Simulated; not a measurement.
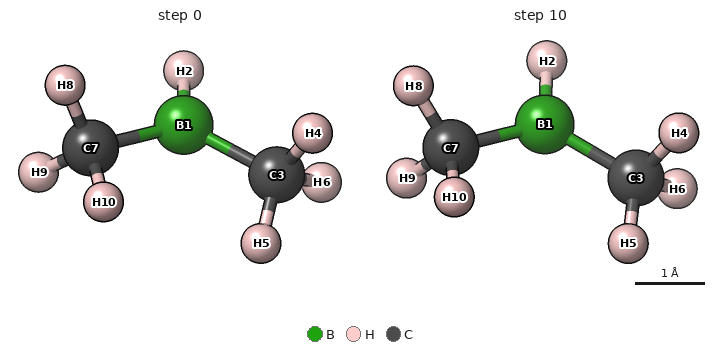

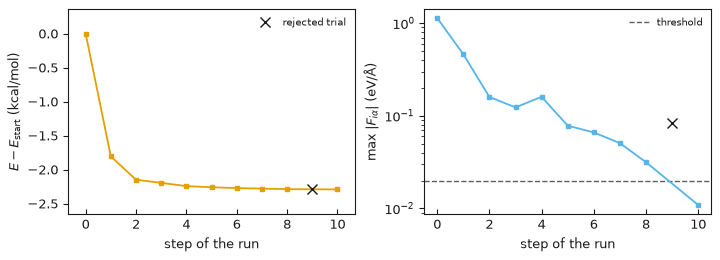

First and last geometry of a relaxation of C2H7B, with the history of the run. A ball-and-stick model, seen from a free direction.

The run prepares the start of a later molecular dynamics calculation, from a guessed geometry.

The calculation used RKS PBE-D4/6-31G* in the program.

Input
```yaml
crystal:
  periodic: [false, false, false]
  atoms:
    - { symbol: B, position_ang: [0.0, 0.0, 0.0] }
    - { symbol: H, position_ang: [0.0, 0.0, 1.19] }
    - { symbol: C, position_ang: [1.3856, 0.0, -0.8] }
    - { symbol: H, position_ang: [1.7152, -1.0462, -0.9702] }
    - { symbol: H, position_ang: [1.2491, 0.508, -1.7774] }
    - { symbol: H, position_ang: [2.1552, 0.5381, -0.2082] }
    - { symbol: C, position_ang: [-1.3856, 0.0, -0.8] }
    - { symbol: H, position_ang: [-1.9458, -0.9305, -0.5708] }
    - { symbol: H, position_ang: [-1.9898, 0.8797, -0.4946] }
    - { symbol: H, position_ang: [-1.1839, 0.0508, -1.8903] }
basis:
  gaussian: { orbitals: "6-31G*" }
hamiltonian:
  xc: pbe
  dispersion: d4
relax:
  f_tol: 0.02
  max_steps: 40
output:
  orbitals: {}
```

Command:
```bash
dft run input.yaml --threads 1 --pin off --max-ram 2048MiB --backend cpu --events-out ev --progress --plain --runs-dir out
```

What do the curves and the structures tell?

It converged. H2 moves most after the best rigid fit: 0.27 Å. Largest moves by element: H 0.27 Å, B 0.11 Å, C 0.07 Å. Some distances before and after: B1–C3 1.600 → 1.569 Å, B1–H2 1.190 → 1.215 Å, C3–H5 1.110 → 1.104 Å. Among the angles between lasting bonds that change: B1–C3–H5 109.5° → 115.3°, H8–C7–H9 109.4° → 104.5°, H4–C3–H6 109.4° → 104.6°. After 9 accepted moves (10 points after the start) the energy has fallen by 2.29 kcal/mol. The largest force component goes from 1.1 to 0.011 eV/Å. The line search rejected the trial step at point 9 of the run, counted from 0.

Run time: the PBE-D4/6-31G* relaxation behind this (10 atoms in its input) took 15 s of wall time on one thread of Arm Neoverse V2, with a peak memory of 0.1 GiB. The host was shared with other jobs. The program was a development build.
